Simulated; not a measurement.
## WH5SF3: molecular dynamics (part 1 of 5)

- system: WH5SF3
- method: RKS PBE/def2-SVP

It belongs to a series of runs on one base structure; here: dynamics from the highest image of the converged band.

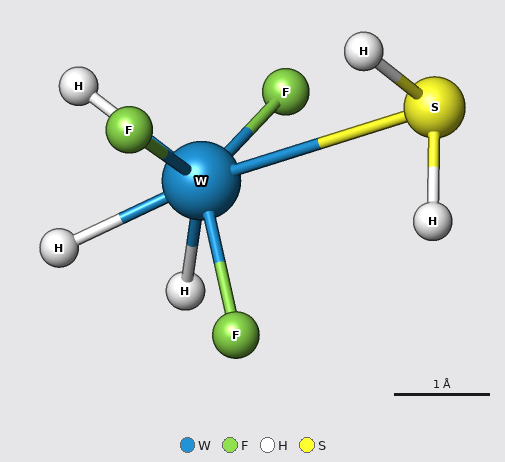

Figure 1. The starting structure (ball-and-stick view, seen at a tilt). Sticks mark near contacts. Bond lengths as drawn: F–W 1.88 to 1.92 Å, H–S 1.36 Å, H–W 1.67 to 1.71 Å and S–W 2.97 Å.

### Input file
```yaml
crystal:
  periodic: [false, false, false]
  atoms:
    - { symbol: W, position_ang: [0.100496, 0.188414, 0.052068] }
    - { symbol: F, position_ang: [0.063072, -0.521443, 1.832936] }
    - { symbol: F, position_ang: [1.796064, -0.70338, -0.015665] }
    - { symbol: F, position_ang: [-0.575009, 1.764421, -0.718588] }
    - { symbol: H, position_ang: [-1.569679, -0.116223, 0.261462] }
    - { symbol: H, position_ang: [-0.477715, -1.328108, -0.343982] }
    - { symbol: H, position_ang: [0.157877, -0.290771, -1.590224] }
    - { symbol: S, position_ang: [1.810215, 2.166903, 1.45185] }
    - { symbol: H, position_ang: [2.859766, 1.298278, 1.387048] }
    - { symbol: H, position_ang: [1.424512, 1.67631, 2.664597] }
basis:
  gaussian: { orbitals: def2-SVP }
hamiltonian:
  xc: pbe
md:
  timestep: 0.5
  n_steps: 200
  ensemble: nve
  temperature: 100.0
  initial_velocities: maxwell_boltzmann
  seed: 3495
```

Machine: 4 threads of Arm Neoverse V2, 24 GiB of memory available, shared host.

Launched with:
```bash
dft run input.yaml --threads 4 --pin off --max-ram 5120MiB --backend cpu --events-out ev --progress --plain --runs-dir out
```

### Output
```
Engine: dft, aarch64-unknown-linux-gnu
Functional definition: PBE
  parameter kappa = 0.804
  parameter beta = 0.06672455060314922
  exchange = pbe_x(kappa = kappa, mu = beta*pi^2/3)
  correlation = pbe_c(beta = beta)
1246 factors; their error is unknown
mean field evaluation 1: about -20868.0128 eV, gradient 5.8e1 eV
mean field evaluation 2: about -20773.8361 eV, gradient 2.4e2 eV
mean field evaluation 4: about -20873.1189 eV, gradient 2.5e1 eV
mean field evaluation 8: about -20874.1818 eV, gradient 2.5e-1 eV
mean field evaluation 16: about -20874.1015 eV, gradient 6.9e-4 eV
mean field -20874.10149761 eV, -767.1090810629 hartree, gradient 3.2e-5 eV, S^2 0.000000; 0 other end points of the search recorded, 0 dependent functions left out
the calculation of the forces begins
reference -20874.10156630 eV, -767.1090835874 hartree; 31, 31 occupied and 86, 86 virtual orbitals, 1246 factors
md step     0: t =     0.00 fs  T =   100.0 K  F+E_penalty+E_count = -20874.10149761 eV  E_kin = 0.103408 eV  conserved = -20873.99808961 eV  (31 SCF iters)
these checks for a lower state are left out or cut short: starts, cluster_reference, orbital_swaps, neighbouring_geometries, increment
1246 factors; their error is unknown
mean field -20874.10041971 eV, -767.1090414510 hartree, gradient 2.0e-5 eV, S^2 0.000000; 0 other end points of the search recorded, 0 dependent functions left out
the calculation of the forces begins
reference -20874.10048843 eV, -767.1090439763 hartree; 31, 31 occupied and 86, 86 virtual orbitals, 1246 factors
md step     1: t =     0.50 fs  T =    99.0 K  F+E_penalty+E_count = -20874.10041971 eV  E_kin = 0.102338 eV  conserved = -20873.99808162 eV  (33 SCF iters)
[... from here on the SCF iterations and repeated set-up lines of each step are left out, up to the last step ...]
md step     2: t =     1.00 fs  T =    96.0 K  F+E_penalty+E_count = -20874.09734394 eV  E_kin = 0.099285 eV  conserved = -20873.99805874 eV  (33 SCF iters)
md step     3: t =     1.50 fs  T =    91.5 K  F+E_penalty+E_count = -20874.09263446 eV  E_kin = 0.094610 eV  conserved = -20873.99802416 eV  (33 SCF iters)
md step     4: t =     2.00 fs  T =    85.9 K  F+E_penalty+E_count = -20874.08684055 eV  E_kin = 0.088857 eV  conserved = -20873.99798326 eV  (33 SCF iters)
md step     5: t =     2.50 fs  T =    79.9 K  F+E_penalty+E_count = -20874.08061544 eV  E_kin = 0.082674 eV  conserved = -20873.99794146 eV  (33 SCF iters)
md step     6: t =     3.00 fs  T =    74.2 K  F+E_penalty+E_count = -20874.07462129 eV  E_kin = 0.076716 eV  conserved = -20873.99790522 eV  (33 SCF iters)
md step     7: t =     3.50 fs  T =    69.2 K  F+E_penalty+E_count = -20874.06942967 eV  E_kin = 0.071550 eV  conserved = -20873.99788013 eV  (33 SCF iters)
md step     8: t =     4.00 fs  T =    65.3 K  F+E_penalty+E_count = -20874.06543778 eV  E_kin = 0.067568 eV  conserved = -20873.99786934 eV  (33 SCF iters)
md step     9: t =     4.50 fs  T =    62.8 K  F+E_penalty+E_count = -20874.06281634 eV  E_kin = 0.064943 eV  conserved = -20873.99787371 eV  (33 SCF iters)
md step    10: t =     5.00 fs  T =    61.5 K  F+E_penalty+E_count = -20874.06149651 eV  E_kin = 0.063605 eV  conserved = -20873.99789140 eV  (33 SCF iters)
md step    11: t =     5.50 fs  T =    61.2 K  F+E_penalty+E_count = -20874.06119819 eV  E_kin = 0.063280 eV  conserved = -20873.99791847 eV  (33 SCF iters)
md step    12: t =     6.00 fs  T =    61.4 K  F+E_penalty+E_count = -20874.06149195 eV  E_kin = 0.063542 eV  conserved = -20873.99794972 eV  (33 SCF iters)
md step    13: t =     6.50 fs  T =    61.8 K  F+E_penalty+E_count = -20874.06188068 eV  E_kin = 0.063901 eV  conserved = -20873.99797993 eV  (33 SCF iters)
md step    14: t =     7.00 fs  T =    61.8 K  F+E_penalty+E_count = -20874.06188383 eV  E_kin = 0.063880 eV  conserved = -20873.99800427 eV  (33 SCF iters)
md step    15: t =     7.50 fs  T =    61.0 K  F+E_penalty+E_count = -20874.06111169 eV  E_kin = 0.063092 eV  conserved = -20873.99802002 eV  (33 SCF iters)
md step    16: t =     8.00 fs  T =    59.3 K  F+E_penalty+E_count = -20874.05931516 eV  E_kin = 0.061290 eV  conserved = -20873.99802489 eV  (33 SCF iters)
md step    17: t =     8.50 fs  T =    56.5 K  F+E_penalty+E_count = -20874.05641404 eV  E_kin = 0.058395 eV  conserved = -20873.99801921 eV  (33 SCF iters)
md step    18: t =     9.00 fs  T =    52.7 K  F+E_penalty+E_count = -20874.05249736 eV  E_kin = 0.054493 eV  conserved = -20873.99800414 eV  (32 SCF iters)
md step    19: t =     9.50 fs  T =    48.2 K  F+E_penalty+E_count = -20874.04780565 eV  E_kin = 0.049824 eV  conserved = -20873.99798171 eV  (33 SCF iters)
md step    20: t =    10.00 fs  T =    43.3 K  F+E_penalty+E_count = -20874.04269834 eV  E_kin = 0.044744 eV  conserved = -20873.99795437 eV  (33 SCF iters)
md step    21: t =    10.50 fs  T =    38.4 K  F+E_penalty+E_count = -20874.03761234 eV  E_kin = 0.039687 eV  conserved = -20873.99792548 eV  (33 SCF iters)
md step    22: t =    11.00 fs  T =    34.0 K  F+E_penalty+E_count = -20874.03301245 eV  E_kin = 0.035115 eV  conserved = -20873.99789790 eV  (33 SCF iters)
md step    23: t =    11.50 fs  T =    30.4 K  F+E_penalty+E_count = -20874.02934037 eV  E_kin = 0.031465 eV  conserved = -20873.99787502 eV  (33 SCF iters)
md step    24: t =    12.00 fs  T =    28.1 K  F+E_penalty+E_count = -20874.02696128 eV  E_kin = 0.029101 eV  conserved = -20873.99785993 eV  (33 SCF iters)
md step    25: t =    12.50 fs  T =    27.3 K  F+E_penalty+E_count = -20874.02611501 eV  E_kin = 0.028260 eV  conserved = -20873.99785509 eV  (33 SCF iters)
md step    26: t =    13.00 fs  T =    28.1 K  F+E_penalty+E_count = -20874.02687797 eV  E_kin = 0.029016 eV  conserved = -20873.99786180 eV  (33 SCF iters)
md step    27: t =    13.50 fs  T =    30.2 K  F+E_penalty+E_count = -20874.02914322 eV  E_kin = 0.031264 eV  conserved = -20873.99787970 eV  (33 SCF iters)
md step    28: t =    14.00 fs  T =    33.6 K  F+E_penalty+E_count = -20874.03262549 eV  E_kin = 0.034719 eV  conserved = -20873.99790665 eV  (33 SCF iters)
md step    29: t =    14.50 fs  T =    37.7 K  F+E_penalty+E_count = -20874.03689411 eV  E_kin = 0.038954 eV  conserved = -20873.99793967 eV  (33 SCF iters)
md step    30: t =    15.00 fs  T =    42.0 K  F+E_penalty+E_count = -20874.04142804 eV  E_kin = 0.043454 eV  conserved = -20873.99797373 eV  (33 SCF iters)
md step    31: t =    15.50 fs  T =    46.1 K  F+E_penalty+E_count = -20874.04569078 eV  E_kin = 0.047687 eV  conserved = -20873.99800380 eV  (33 SCF iters)
md step    32: t =    16.00 fs  T =    49.5 K  F+E_penalty+E_count = -20874.04920898 eV  E_kin = 0.051184 eV  conserved = -20873.99802536 eV  (33 SCF iters)
md step    33: t =    16.50 fs  T =    51.8 K  F+E_penalty+E_count = -20874.05164387 eV  E_kin = 0.053609 eV  conserved = -20873.99803520 eV  (33 SCF iters)
md step    34: t =    17.00 fs  T =    53.0 K  F+E_penalty+E_count = -20874.05284255 eV  E_kin = 0.054811 eV  conserved = -20873.99803160 eV  (33 SCF iters)
md step    35: t =    17.50 fs  T =    53.0 K  F+E_penalty+E_count = -20874.05286194 eV  E_kin = 0.054847 eV  conserved = -20873.99801531 eV  (33 SCF iters)
md step    36: t =    18.00 fs  T =    52.2 K  F+E_penalty+E_count = -20874.05195839 eV  E_kin = 0.053969 eV  conserved = -20873.99798900 eV  (33 SCF iters)
md step    37: t =    18.50 fs  T =    50.9 K  F+E_penalty+E_count = -20874.05054575 eV  E_kin = 0.052589 eV  conserved = -20873.99795699 eV  (34 SCF iters)
md step    38: t =    19.00 fs  T =    49.5 K  F+E_penalty+E_count = -20874.04912771 eV  E_kin = 0.051203 eV  conserved = -20873.99792450 eV  (32 SCF iters)
md step    39: t =    19.50 fs  T =    48.7 K  F+E_penalty+E_count = -20874.04821574 eV  E_kin = 0.050319 eV  conserved = -20873.99789660 eV  (34 SCF iters)
md step    40: t =    20.00 fs  T =    48.7 K  F+E_penalty+E_count = -20874.04824809 eV  E_kin = 0.050370 eV  conserved = -20873.99787779 eV  (34 SCF iters)
md step    41: t =    20.50 fs  T =    49.9 K  F+E_penalty+E_count = -20874.04952216 eV  E_kin = 0.051652 eV  conserved = -20873.99787048 eV  (33 SCF iters)
md step    42: t =    21.00 fs  T =    52.5 K  F+E_penalty+E_count = -20874.05215403 eV  E_kin = 0.054279 eV  conserved = -20873.99787527 eV  (33 SCF iters)
md step    43: t =    21.50 fs  T =    56.3 K  F+E_penalty+E_count = -20874.05606835 eV  E_kin = 0.058178 eV  conserved = -20873.99789083 eV  (34 SCF iters)
md step    44: t =    22.00 fs  T =    61.0 K  F+E_penalty+E_count = -20874.06101828 eV  E_kin = 0.063104 eV  conserved = -20873.99791453 eV  (34 SCF iters)
md step    45: t =    22.50 fs  T =    66.4 K  F+E_penalty+E_count = -20874.06662782 eV  E_kin = 0.068685 eV  conserved = -20873.99794254 eV  (34 SCF iters)
md step    46: t =    23.00 fs  T =    72.0 K  F+E_penalty+E_count = -20874.07244888 eV  E_kin = 0.074478 eV  conserved = -20873.99797121 eV  (33 SCF iters)
md step    47: t =    23.50 fs  T =    77.4 K  F+E_penalty+E_count = -20874.07802112 eV  E_kin = 0.080024 eV  conserved = -20873.99799712 eV  (33 SCF iters)
md step    48: t =    24.00 fs  T =    82.1 K  F+E_penalty+E_count = -20874.08292789 eV  E_kin = 0.084911 eV  conserved = -20873.99801738 eV  (33 SCF iters)
md step    49: t =    24.50 fs  T =    85.9 K  F+E_penalty+E_count = -20874.08684302 eV  E_kin = 0.088813 eV  conserved = -20873.99802995 eV  (33 SCF iters)
md step    50: t =    25.00 fs  T =    88.5 K  F+E_penalty+E_count = -20874.08956480 eV  E_kin = 0.091531 eV  conserved = -20873.99803362 eV  (33 SCF iters)
md step    51: t =    25.50 fs  T =    89.9 K  F+E_penalty+E_count = -20874.09103607 eV  E_kin = 0.093008 eV  conserved = -20873.99802801 eV  (33 SCF iters)
md step    52: t =    26.00 fs  T =    90.3 K  F+E_penalty+E_count = -20874.09134983 eV  E_kin = 0.093336 eV  conserved = -20873.99801379 eV  (33 SCF iters)
md step    53: t =    26.50 fs  T =    89.7 K  F+E_penalty+E_count = -20874.09073903 eV  E_kin = 0.092747 eV  conserved = -20873.99799223 eV  (33 SCF iters)
md step    54: t =    27.00 fs  T =    88.6 K  F+E_penalty+E_count = -20874.08955225 eV  E_kin = 0.091586 eV  conserved = -20873.99796609 eV  (33 SCF iters)
md step    55: t =    27.50 fs  T =    87.3 K  F+E_penalty+E_count = -20874.08821196 eV  E_kin = 0.090274 eV  conserved = -20873.99793830 eV  (33 SCF iters)
md step    56: t =    28.00 fs  T =    86.3 K  F+E_penalty+E_count = -20874.08716222 eV  E_kin = 0.089249 eV  conserved = -20873.99791328 eV  (33 SCF iters)
md step    57: t =    28.50 fs  T =    86.0 K  F+E_penalty+E_count = -20874.08680415 eV  E_kin = 0.088909 eV  conserved = -20873.99789479 eV  (33 SCF iters)
md step    58: t =    29.00 fs  T =    86.6 K  F+E_penalty+E_count = -20874.08743310 eV  E_kin = 0.089547 eV  conserved = -20873.99788624 eV  (33 SCF iters)
md step    59: t =    29.50 fs  T =    88.3 K  F+E_penalty+E_count = -20874.08918463 eV  E_kin = 0.091295 eV  conserved = -20873.99788996 eV  (33 SCF iters)
md step    60: t =    30.00 fs  T =    91.0 K  F+E_penalty+E_count = -20874.09200147 eV  E_kin = 0.094095 eV  conserved = -20873.99790602 eV  (33 SCF iters)
md step    61: t =    30.50 fs  T =    94.5 K  F+E_penalty+E_count = -20874.09563271 eV  E_kin = 0.097701 eV  conserved = -20873.99793221 eV  (34 SCF iters)
md step    62: t =    31.00 fs  T =    98.4 K  F+E_penalty+E_count = -20874.09966890 eV  E_kin = 0.101705 eV  conserved = -20873.99796426 eV  (33 SCF iters)
md step    63: t =    31.50 fs  T =   102.1 K  F+E_penalty+E_count = -20874.10360949 eV  E_kin = 0.105613 eV  conserved = -20873.99799645 eV  (33 SCF iters)
md step    64: t =    32.00 fs  T =   105.3 K  F+E_penalty+E_count = -20874.10695232 eV  E_kin = 0.108929 eV  conserved = -20873.99802288 eV  (33 SCF iters)
md step    65: t =    32.50 fs  T =   107.6 K  F+E_penalty+E_count = -20874.10928675 eV  E_kin = 0.111248 eV  conserved = -20873.99803846 eV  (33 SCF iters)
md step    66: t =    33.00 fs  T =   108.6 K  F+E_penalty+E_count = -20874.11037231 eV  E_kin = 0.112332 eV  conserved = -20873.99804020 eV  (33 SCF iters)
md step    67: t =    33.50 fs  T =   108.5 K  F+E_penalty+E_count = -20874.11018532 eV  E_kin = 0.112157 eV  conserved = -20873.99802790 eV  (33 SCF iters)
md step    68: t =    34.00 fs  T =   107.3 K  F+E_penalty+E_count = -20874.10892342 eV  E_kin = 0.110920 eV  conserved = -20873.99800368 eV  (33 SCF iters)
md step    69: t =    34.50 fs  T =   105.4 K  F+E_penalty+E_count = -20874.10696917 eV  E_kin = 0.108997 eV  conserved = -20873.99797221 eV  (33 SCF iters)
md step    70: t =    35.00 fs  T =   103.4 K  F+E_penalty+E_count = -20874.10481892 eV  E_kin = 0.106880 eV  conserved = -20873.99793912 eV  (33 SCF iters)
md step    71: t =    35.50 fs  T =   101.6 K  F+E_penalty+E_count = -20874.10299536 eV  E_kin = 0.105086 eV  conserved = -20873.99790979 eV  (33 SCF iters)
md step    72: t =    36.00 fs  T =   100.6 K  F+E_penalty+E_count = -20874.10196269 eV  E_kin = 0.104074 eV  conserved = -20873.99788858 eV  (33 SCF iters)
md step    73: t =    36.50 fs  T =   100.8 K  F+E_penalty+E_count = -20874.10206104 eV  E_kin = 0.104184 eV  conserved = -20873.99787736 eV  (33 SCF iters)
md step    74: t =    37.00 fs  T =   102.1 K  F+E_penalty+E_count = -20874.10347375 eV  E_kin = 0.105598 eV  conserved = -20873.99787608 eV  (33 SCF iters)
md step    75: t =    37.50 fs  T =   104.8 K  F+E_penalty+E_count = -20874.10622785 eV  E_kin = 0.108345 eV  conserved = -20873.99788277 eV  (33 SCF iters)
md step    76: t =    38.00 fs  T =   108.6 K  F+E_penalty+E_count = -20874.11022310 eV  E_kin = 0.112329 eV  conserved = -20873.99789451 eV  (33 SCF iters)
md step    77: t =    38.50 fs  T =   113.5 K  F+E_penalty+E_count = -20874.11527711 eV  E_kin = 0.117369 eV  conserved = -20873.99790820 eV  (33 SCF iters)
md step    78: t =    39.00 fs  T =   119.2 K  F+E_penalty+E_count = -20874.12117323 eV  E_kin = 0.123252 eV  conserved = -20873.99792135 eV  (33 SCF iters)
md step    79: t =    39.50 fs  T =   125.5 K  F+E_penalty+E_count = -20874.12769986 eV  E_kin = 0.129767 eV  conserved = -20873.99793244 eV  (33 SCF iters)
md step    80: t =    40.00 fs  T =   132.2 K  F+E_penalty+E_count = -20874.13467543 eV  E_kin = 0.136734 eV  conserved = -20873.99794096 eV  (33 SCF iters)
md step    81: t =    40.50 fs  T =   139.3 K  F+E_penalty+E_count = -20874.14195800 eV  E_kin = 0.144011 eV  conserved = -20873.99794712 eV  (33 SCF iters)
md step    82: t =    41.00 fs  T =   146.5 K  F+E_penalty+E_count = -20874.14944368 eV  E_kin = 0.151492 eV  conserved = -20873.99795145 eV  (33 SCF iters)
md step    83: t =    41.50 fs  T =   153.9 K  F+E_penalty+E_count = -20874.15705973 eV  E_kin = 0.159105 eV  conserved = -20873.99795439 eV  (33 SCF iters)
md step    84: t =    42.00 fs  T =   161.3 K  F+E_penalty+E_count = -20874.16475818 eV  E_kin = 0.166802 eV  conserved = -20873.99795610 eV  (33 SCF iters)
md step    85: t =    42.50 fs  T =   168.8 K  F+E_penalty+E_count = -20874.17251395 eV  E_kin = 0.174558 eV  conserved = -20873.99795640 eV  (33 SCF iters)
md step    86: t =    43.00 fs  T =   176.4 K  F+E_penalty+E_count = -20874.18032815 eV  E_kin = 0.182373 eV  conserved = -20873.99795484 eV  (33 SCF iters)
md step    87: t =    43.50 fs  T =   184.0 K  F+E_penalty+E_count = -20874.18823395 eV  E_kin = 0.190283 eV  conserved = -20873.99795073 eV  (33 SCF iters)
md step    88: t =    44.00 fs  T =   191.8 K  F+E_penalty+E_count = -20874.19630215 eV  E_kin = 0.198357 eV  conserved = -20873.99794471 eV  (33 SCF iters)
md step    89: t =    44.50 fs  T =   199.9 K  F+E_penalty+E_count = -20874.20463625 eV  E_kin = 0.206699 eV  conserved = -20873.99793759 eV  (33 SCF iters)
md step    90: t =    45.00 fs  T =   208.3 K  F+E_penalty+E_count = -20874.21335778 eV  E_kin = 0.215427 eV  conserved = -20873.99793119 eV  (33 SCF iters)
md step    91: t =    45.50 fs  T =   217.2 K  F+E_penalty+E_count = -20874.22257728 eV  E_kin = 0.224649 eV  conserved = -20873.99792787 eV  (33 SCF iters)
md step    92: t =    46.00 fs  T =   226.7 K  F+E_penalty+E_count = -20874.23235644 eV  E_kin = 0.234426 eV  conserved = -20873.99793048 eV  (33 SCF iters)
md step    93: t =    46.50 fs  T =   236.7 K  F+E_penalty+E_count = -20874.24266810 eV  E_kin = 0.244727 eV  conserved = -20873.99794078 eV  (33 SCF iters)
md step    94: t =    47.00 fs  T =   247.0 K  F+E_penalty+E_count = -20874.25336801 eV  E_kin = 0.255409 eV  conserved = -20873.99795926 eV  (33 SCF iters)
md step    95: t =    47.50 fs  T =   257.4 K  F+E_penalty+E_count = -20874.26418799 eV  E_kin = 0.266204 eV  conserved = -20873.99798448 eV  (33 SCF iters)
md step    96: t =    48.00 fs  T =   267.6 K  F+E_penalty+E_count = -20874.27475802 eV  E_kin = 0.276745 eV  conserved = -20873.99801316 eV  (33 SCF iters)
md step    97: t =    48.50 fs  T =   277.2 K  F+E_penalty+E_count = -20874.28465637 eV  E_kin = 0.286616 eV  conserved = -20873.99804076 eV  (33 SCF iters)
md step    98: t =    49.00 fs  T =   285.7 K  F+E_penalty+E_count = -20874.29347880 eV  E_kin = 0.295416 eV  conserved = -20873.99806251 eV  (32 SCF iters)
md step    99: t =    49.50 fs  T =   292.9 K  F+E_penalty+E_count = -20874.30091094 eV  E_kin = 0.302836 eV  conserved = -20873.99807445 eV  (32 SCF iters)
md step   100: t =    50.00 fs  T =   298.5 K  F+E_penalty+E_count = -20874.30678719 eV  E_kin = 0.308712 eV  conserved = -20873.99807485 eV  (33 SCF iters)
md step   101: t =    50.50 fs  T =   302.7 K  F+E_penalty+E_count = -20874.31112006 eV  E_kin = 0.313056 eV  conserved = -20873.99806400 eV  (33 SCF iters)
md step   102: t =    51.00 fs  T =   305.6 K  F+E_penalty+E_count = -20874.31409523 eV  E_kin = 0.316051 eV  conserved = -20873.99804422 eV  (33 SCF iters)
md step   103: t =    51.50 fs  T =   307.5 K  F+E_penalty+E_count = -20874.31603397 eV  E_kin = 0.318014 eV  conserved = -20873.99801965 eV  (33 SCF iters)
md step   104: t =    52.00 fs  T =   308.8 K  F+E_penalty+E_count = -20874.31733223 eV  E_kin = 0.319338 eV  conserved = -20873.99799440 eV  (33 SCF iters)
md step   105: t =    52.50 fs  T =   309.9 K  F+E_penalty+E_count = -20874.31839388 eV  E_kin = 0.320421 eV  conserved = -20873.99797243 eV  (33 SCF iters)
md step   106: t =    53.00 fs  T =   311.0 K  F+E_penalty+E_count = -20874.31957073 eV  E_kin = 0.321614 eV  conserved = -20873.99795637 eV  (33 SCF iters)
md step   107: t =    53.50 fs  T =   312.5 K  F+E_penalty+E_count = -20874.32112150 eV  E_kin = 0.323174 eV  conserved = -20873.99794713 eV  (33 SCF iters)
md step   108: t =    54.00 fs  T =   314.5 K  F+E_penalty+E_count = -20874.32319515 eV  E_kin = 0.325251 eV  conserved = -20873.99794457 eV  (33 SCF iters)
md step   109: t =    54.50 fs  T =   317.1 K  F+E_penalty+E_count = -20874.32583481 eV  E_kin = 0.327888 eV  conserved = -20873.99794724 eV  (33 SCF iters)
md step   110: t =    55.00 fs  T =   320.1 K  F+E_penalty+E_count = -20874.32899853 eV  E_kin = 0.331045 eV  conserved = -20873.99795322 eV  (33 SCF iters)
md step   111: t =    55.50 fs  T =   323.6 K  F+E_penalty+E_count = -20874.33258822 eV  E_kin = 0.334627 eV  conserved = -20873.99796086 eV  (33 SCF iters)
md step   112: t =    56.00 fs  T =   327.4 K  F+E_penalty+E_count = -20874.33647878 eV  E_kin = 0.338510 eV  conserved = -20873.99796848 eV  (33 SCF iters)
```

The PBE/def2-SVP dynamics run behind this (10 atoms in its input) took 4.6 min of wall time on 4 threads of Arm Neoverse V2. The machine was shared, so the time is rough. The program was a development build.
